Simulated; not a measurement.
BH8NO3Si

```yaml
atoms:
  - { symbol: O, position_ang: [-1.6814, 0.2815, -1.0554] }
  - { symbol: B, position_ang: [-0.9412, 0.2356, 0.1553] }
  - { symbol: O, position_ang: [-0.8161, -1.1290, 0.6119] }
  - { symbol: O, position_ang: [-1.2235, 1.2226, 1.1613] }
  - { symbol: N, position_ang: [0.6817, 0.6208, -0.2395] }
  - { symbol: Si, position_ang: [1.5598, -0.9475, -0.3920] }
  - { symbol: H, position_ang: [-1.9938, 1.1697, -1.2311] }
  - { symbol: H, position_ang: [-0.7865, -1.1534, 1.5693] }
  - { symbol: H, position_ang: [-2.1480, 1.2007, 1.4135] }
  - { symbol: H, position_ang: [0.7102, 1.1688, -1.0933] }
  - { symbol: H, position_ang: [1.0525, 1.2043, 0.5059] }
  - { symbol: H, position_ang: [1.8390, -1.4934, 0.9505] }
  - { symbol: H, position_ang: [2.8759, -0.5762, -0.9933] }
  - { symbol: H, position_ang: [0.8584, -1.8337, -1.3341] }
```

Geometry: PBE0-D4/def2-TZVP.

All numbers below come from an electronic-structure code, RKS PBE0-D4/def2-TZVPP.

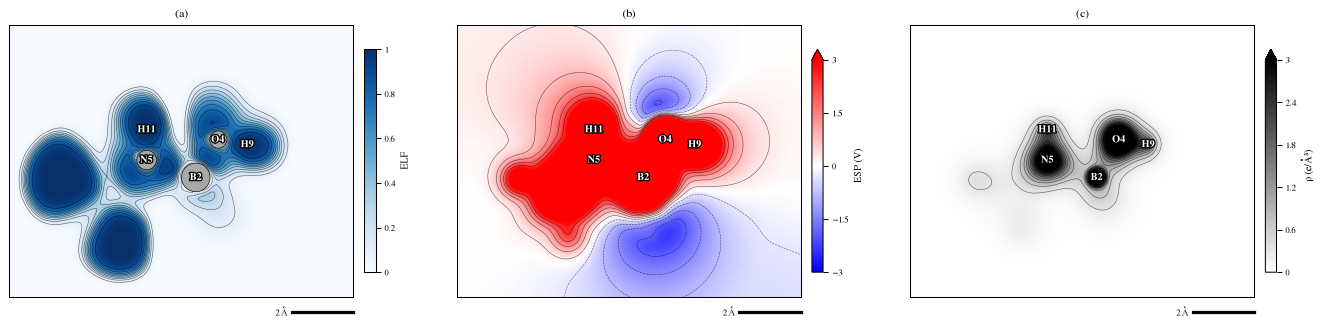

Figure 1. (a) ELF; (b) molecular electrostatic potential; (c) electron density on the plane of atoms B2, O4 and H9. Grey discs cover the atomic cores in the ELF map.

Describe what can be read from this map.

Atoms in the plane: B, O, N and H. B–O (1.44 Å): ρ is about 1.8 e/Å³ halfway; the ELF peaks at about 0.90 between the atoms, as expected for a polar covalent bond. B–N (1.71 Å): ρ at the midpoint is about 1 e/Å³; the ELF peaks at about 0.95 between the atoms; a shared but strongly polarised pair. O–H (0.96 Å): ρ is about 3.8 e/Å³ halfway; the ELF climbs to about 1 towards the hydrogen, as it does in any bond to H: a covalent bond by its length. N–H (1.02 Å): ρ is about 2.9 e/Å³ halfway; the ELF climbs to about 1 towards the hydrogen (a covalent bond by its length). The ELF also peaks beside O4, away from the bonds: lone-pair regions. In this plane, outside the dense part of the molecule, the potential is most negative (−2.3 V) near O1, which lies off the plane.

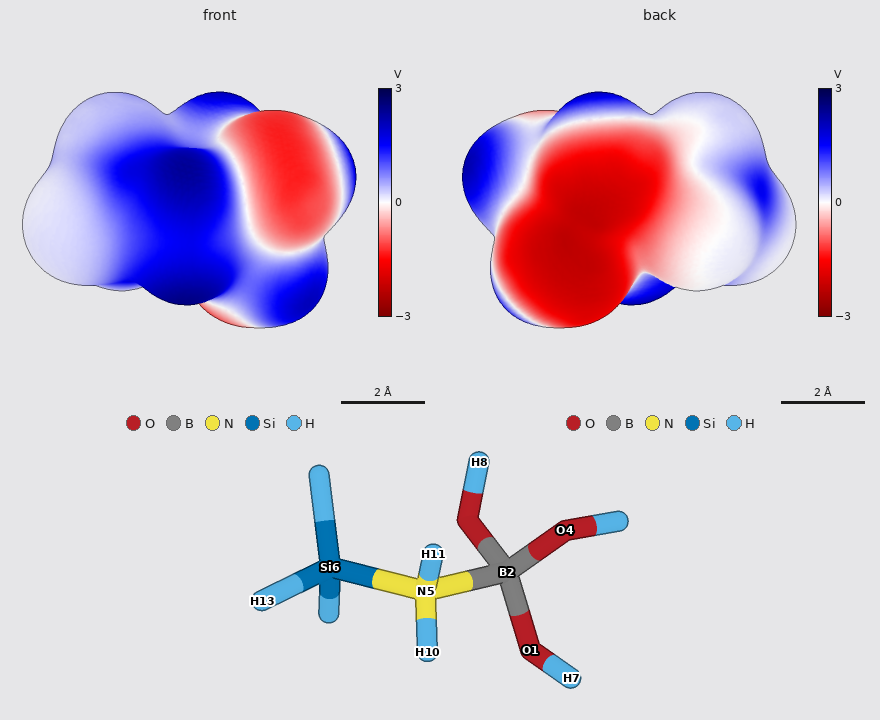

Figure 2. The electrostatic potential painted on the density surface at 0.002 e/bohr³, seen from the front and from behind; red is negative and blue positive. The bare structure is drawn below in the same view.

Where is the surface potential most negative and most positive?

The most negative region (about −2.2 V, or −51 kcal/mol for a unit charge) lies over O1 and O3, the most positive (about +2.4 V, or +55 kcal/mol for a unit charge) over H10 and H11.

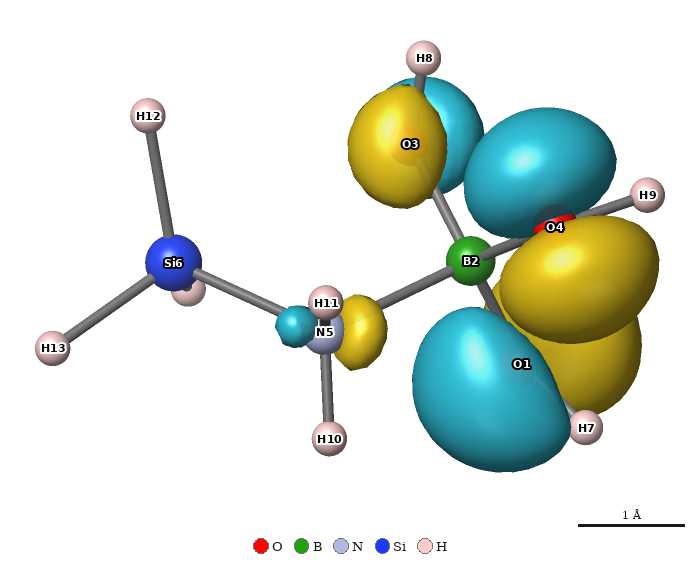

Figure 3. The HOMO−1 at ±0.15 Å⁻³ᐟ² (yellow and cyan are the two phases), seen across its widest extent.

Describe this orbital and give its energy.

By Hirshfeld shares it lies mainly on O1 (about 40 %), O4 (about 30 %), O3 (about 10 %) and B2 (about 5 %); largely a combination of lone pairs on O1, O4 and O3. Its energy is −8.21 eV.

Run time: the PBE0-D4/def2-TZVPP single point behind this (14 atoms in its input) took 4.5 s on 4 threads of Arm Neoverse V1. The command was `dft run in.yaml --threads 4 --pin off --events-out ev --progress --plain --max-ram 11315MiB`. The host was shared with other jobs. The program was a development build.
